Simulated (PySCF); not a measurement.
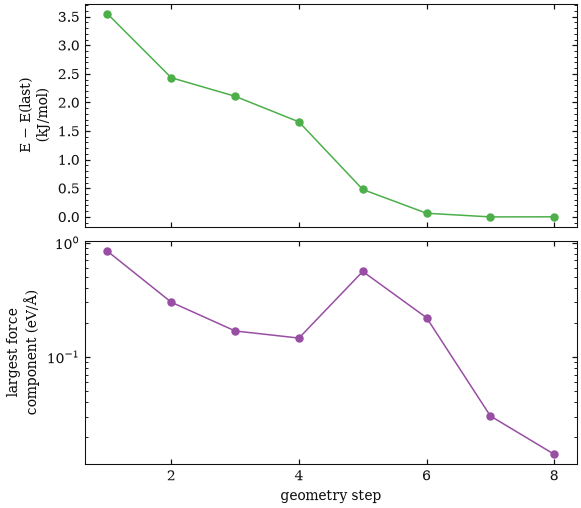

History of a geometry optimisation. The start has point group Cs, which is kept. A held symmetry can leave a saddle point.

PtO3 molecule; RKS-based PBE0, Pt def2-SVP with ECP60, O def2-SVP; non-relativistic Hamiltonian with scalar-relativistic core potentials; density fitting in PySCF.

> How did the optimisation end?

The optimisation met its thresholds at geometry 8, counting the start as the first. The energy fell by about 3.5 kJ/mol from the first step to the last. The largest force component goes from about 0.84 eV/Å at the start to 0.014 eV/Å at the end.

> By which step was nine tenths of the energy gained?

By step 6 of 8.

Run time: the PySCF run behind this (4 atoms in its input) took 6.7 s of wall time on 4 threads (processor not recorded).
